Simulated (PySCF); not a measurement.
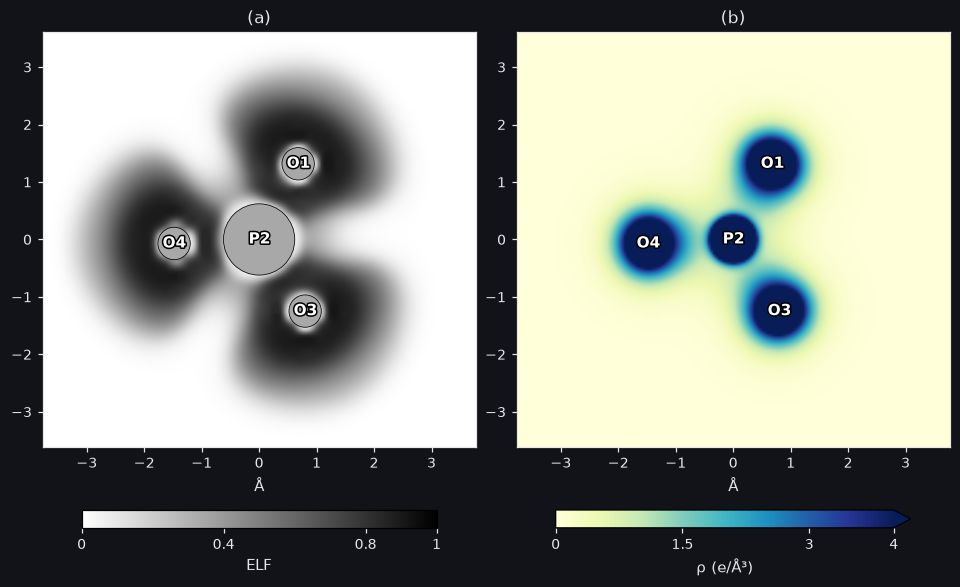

Figure 1: O3P (SMILES O=P(=O)[O-]) (charge −1). (a) electron localisation function; (b) total electron density on the molecular plane. Grey discs cover the atomic cores in the ELF map.

Geometry: GFN2-xTB.

The calculation used PySCF, PBE0/def2-SVPD, SCF density, gas phase.

Q: Interpret the plot.

A: Atoms in the plane: O and P. P–O (1.48 Å): the density is about 1.8 e/Å³ at the midpoint; the ELF peaks at about 0.85 between the atoms, as expected for a polar covalent bond. The ELF also peaks beside O3, O4 and O1, away from the bonds: lone-pair regions.

The TDDFT PBE0/def2-SVPD run behind this (4 atoms in its input) needed 4 s on one thread of Intel Xeon Platinum 8375C, with a peak memory of 0.36 GiB. The host was shared, so the time is rough.
